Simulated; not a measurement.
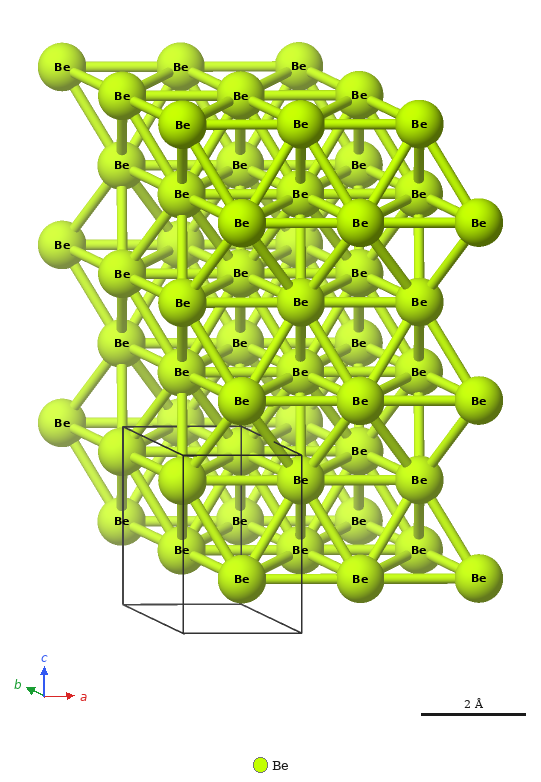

*The structure (ball-and-stick view of the cell of the calculation, repeated 3 × 3 × 3, seen at an oblique angle). An atom can appear more than once, as a periodic image.*

Be: single-point calculation

The run: single-point calculation of Be (2 atoms in the cell). Method and program: DFT, PBE, plane waves, PAW, no spin polarisation.

Output
```
Engine: dft, aarch64-unknown-linux-gnu
Pseudopotentials: kind: paw
Pseudopotential: Be, paw, valence charge 2, recommended cutoff 420 eV (normal), Be.paw
Functional definition: PBE
  parameter kappa = 0.804
  parameter beta = 0.06672455060314922
  exchange = pbe_x(kappa = kappa, mu = beta*pi^2/3)
  correlation = pbe_c(beta = beta)
Crystal: 2 atoms, lattice volume = 16.297 Å³
Basis set: ecut = 800.0147556320471 eV, 845 PW (Γ), exchange–correlation on 48×48×72 points (8 copies of the dense FFT grid, shifted against one another)
Bands: 6, of which v1, the nominal top of the filled ones, is band 2 counted from 1 (1 counted from 0)
Symmetry: 1 space group operations
k-points: 1284 of 2560 (time reversal used)
Non-local potential: Be, projectors of the file, l = 0: 2, l = 1: 2, l = 2: 1
PAW form: soft (Blöchl's): semilocal exchange-correlation on the pseudo side does not see the compensation charge
PAW one-centre angular grid: Be, 110 points (default); XC on 64 Gauss nodes
Initial density: superposition of atomic densities (neutral atoms: chi_scale 0, normalization atom), corrected by the library's trained network
Initial wavefunctions: pseudopotential atomic-orbital guess
Functional: x = pbe(κ = 0.804, μ = 0.2195149727645171), c = pbe(β = 0.06672455060314922)
SCF iter   1: F=—  HF=-185.527615 eV  |F-HF|=—  |Δ(HF+E_count)|=         —  Δρ=9.81e-4  dr2=1.06e-4  ethr=1.77e-3  ⟨swp⟩=5.4  Hψ=70451  notcnv=0
preconditioner: auto → none  [metal: Δε(μ)=0.028 eV  Ē_g=12.611 eV  σ=0.050 eV  W_gap=0.31  n_scr=2 (ndim 8)  ℏωp=18.4 eV  f_vac=0.000  D(μ)=0.20/eV (n_scr^D=0)  sad-step TF]
SCF iter   2: F=—  HF=-185.527620 eV  |F-HF|=—  |Δ(HF+E_count)|=   5.09e-6  Δρ=6.10e-4  dr2=4.28e-5  ethr=2.65e-6  ⟨swp⟩=1.4  Hψ=18502  notcnv=0
SCF iter   3: F=—  HF=-185.527609 eV  |F-HF|=—  |Δ(HF+E_count)|=   1.08e-5  Δρ=2.23e-5  dr2=4.25e-8  ethr=1.07e-6  ⟨swp⟩=1.0  Hψ=7695  notcnv=0
iter 4 did not close the SCF: its close was put off for the readings that it lacked (scf_convergence_deferred on its scf_iter line)
SCF iter   4: F=-185.527609 eV  HF=-185.527609 eV  |F-HF|=4.27e-10  |Δ(HF+E_count)|=   2.81e-7  Δρ=4.11e-6  dr2=2.22e-9  ethr=1.06e-9  ⟨swp⟩=2.2  Hψ=10151  notcnv=0
iter 5 did not close the SCF: its close was put off for the readings that it lacked (scf_convergence_deferred on its scf_iter line)
SCF iter   5: F=-185.527609 eV  HF=-185.527609 eV  |F-HF|=4.64e-11  |Δ(HF+E_count)|=  2.98e-10  Δρ=7.58e-7  dr2=1.04e-10  ethr=5.54e-11  ⟨swp⟩=1.0  Hψ=7697  notcnv=0
SCF iter   6: F=-185.527609 eV  HF=-185.527609 eV  |F-HF|=9.69e-12  |Δ(HF+E_count)|=  1.66e-11  Δρ=2.59e-7  dr2=1.62e-11  ethr=2.61e-12  ⟨swp⟩=1.0  Hψ=20876  notcnv=0
SCF 1 converged in 6 iterations: F = -185.527609 eV  dr2 = 1.62e-11
  greatest PAW one-centre occupation: 0.354 electrons in one spin orbital (limit 2), on the Be atom at site 0 (counted from 0), in its partial waves of l = 0
```

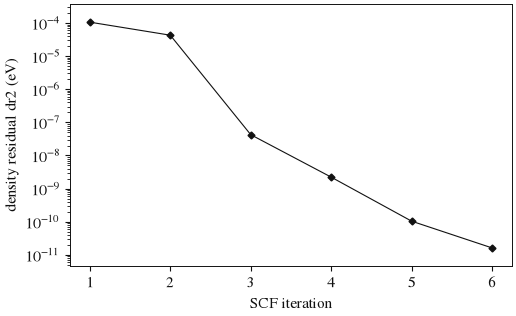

*Convergence of the self-consistent field: density residual dr2 against the SCF iteration.*

The residual falls at every step.

```
SCF converged after 6 iterations
Free energy (F): -185.527609 eV
Harris-Foulkes:  -185.527609 eV  (|F-HF|=9.69e-12)
Internal energy: -185.527366 eV  (E = F + TS)
E sigma→0 (E₀):  -185.527487 eV
Entropy (-TS):   -0.000243 eV (-0.122 meV/atom)
Fermi energy:    7.822797 eV
--- Per-component energies (eV) ---
  E_band       = 11.514388
  E_kinetic    = 41.274850
  E_local      = 5.414652  (includes V_loc(G=0)·N_el)
  E_nonlocal   = 8.761894
  E_hartree    = 0.080603
  E_xc         = -39.313808
  E_vxc        = -41.288556  (∫ρ·V_xc dr)
  E_paw        = -119.096914  (= ΣΔE_a)
  E_vpaw       = -2.809658  (= ΣTr[D̂ρ^β])
  E_aug_tail   = 0.000000  (compensation charges beyond the density's cutoff)
  E_ewald      = -82.648643
  E_smearing   = -0.000243  (= −TS)
  E_closure    = -0.000000  (closes the sum)
  Σ components = -185.527609   (vs F -185.527609, Δ=0.00e0)
--- Forces (eV/Å), atoms counted from 1 ---
  atom   1  Be     0.00000000     0.00000000    -0.00000666
  atom   2  Be    -0.00000000    -0.00000000     0.00000666
  max |Σ_I F_I| component: 3.42e-10 eV/Å
--- Stress (GPa, compression-positive) ---
       -3.562833      -0.000000      -0.000000
       -0.000000      -3.562833      -0.000000
       -0.000000      -0.000000      -3.266875
  P = ⅓ Tr σ = -3.4642 GPa (-34.642 kbar)
```

This output came from the following input.

Input file
```yaml
crystal:
  lattice:
    - [2.289998111405, 0.0, 0.0]
    - [-1.144999055703, 1.983196539095, 0.0]
    - [0.0, 0.0, 3.5884270405]
  atoms:
    - { symbol: Be, position: [0.3333333333333, 0.6666666666667, 0.75] }
    - { symbol: Be, position: [0.6666666666667, 0.3333333333333, 0.25] }
  symmetry: { detect: false }
basis:
  ecutwfc: "58.8 Ry"
  ecutrho_ratio: 4
kpoints:
  mp_grid: { grid: [16, 16, 10] }
hamiltonian:
  xc: pbe
scf:
  occupations: { method: gaussian, width: 0.05 }
output:
  forces: true
  stress: true
```

Launched with:
```bash
dft run input.yaml --threads 4 --pin off --max-ram 9216MiB --backend cpu --events-out ev --progress --plain --runs-dir out
```

Summary

```json
{"quantity": "outcome", "value": "converged"}
{"quantity": "space group (tolerance 0.01 Å)", "value": "P6₃/mmc (194)"}
{"quantity": "electrons treated", "value": "4"}
{"quantity": "free energy", "value": "−185.5276 eV"}
{"quantity": "Fermi energy", "value": "7.823 eV"}
{"quantity": "pressure", "value": "−3.46 GPa"}
{"quantity": "largest force (length of the vector)", "value": "under 0.001 eV/Å"}
{"quantity": "hardware", "value": "4 threads of Arm Neoverse V1, 24 GiB of memory available, shared host"}
{"quantity": "wall time", "value": "9.7 s (CPU time 35 s)"}
{"quantity": "peak memory", "value": "0.86 GiB"}
```

Remarks

Settings chosen away from the usual ones: crystal.symmetry = {"detect": false}, basis.ecutwfc = "58.8 Ry".
